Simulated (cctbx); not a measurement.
# Bonding in the diffraction of Cr₃GaN

Cr₃GaN in the cubic space group Pm3̄m, a = 3.836 Å. Static structure factors of the conventional cell, from a PBE density from GPAW (a 550 eV cutoff and 6 × 6 × 6 k-points), are set against those of free spherical atoms at the same places. The geometry is the one relaxed with PBE. The run is spin-polarised and started ferromagnetic. The right panel gives the relative changes of the structure factors for X-rays and for electrons, without the weakest reflections.

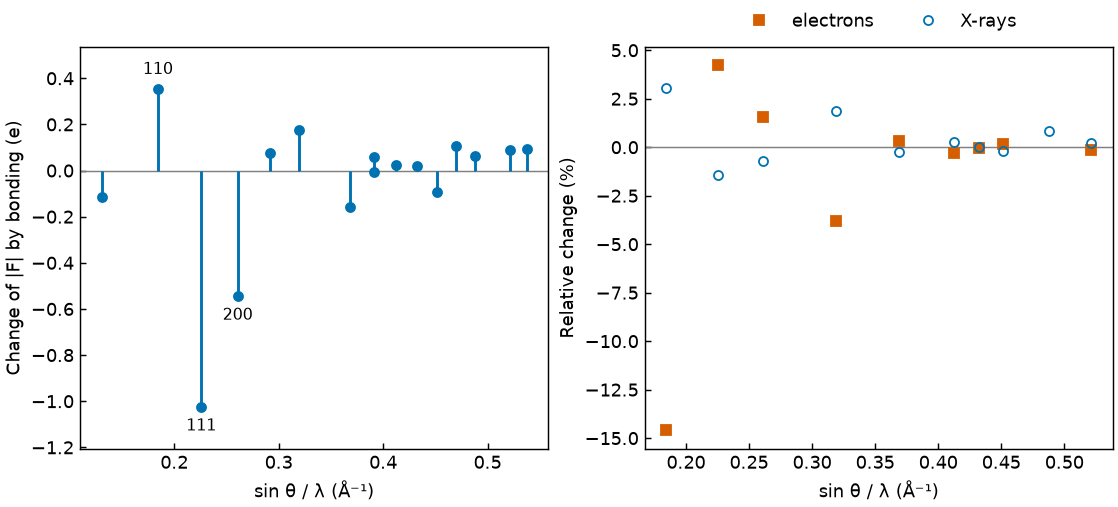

Among the reflections shown the largest change is on 111: |F| goes from 71.64 to 70.61 e, a change of −1.4 %. Past 0.37 Å⁻¹ no reflection shown changes by more than 0.16 e. Bonding rearranges the outer electrons, which are spread out and therefore scatter to small angles alone. Electrons feel the nuclei and the electrons together, and at low angles the two nearly cancel, so the same change of density weighs more: for electrons the structure factor of 110 changes by −14.6 %, for X-rays by 3.1 %.

The structure is taken as given: this run doesn't tell whether it is the form that the compound takes at room conditions.

Values given without a source come from calculations.

Measured cost of this study's runs, whether or not they are used above (Cr3GaN), on shared hosts:

| program | run | level | atoms | k-mesh | cutoff | hardware | wall time |
| --- | --- | --- | --- | --- | --- | --- | --- |
| GPAW | SCF and density | PBE, spin-polarised | 5 | 6×6×6 | 550 eV | 4 MPI ranks of Arm Neoverse V1 | 25 s |
| cctbx | structure factors | – | – | – | – | 1 thread of Arm Neoverse V1 | 0.3 s |

Each time is that of one step. Some steps read the files of earlier runs, which need not all be listed here.
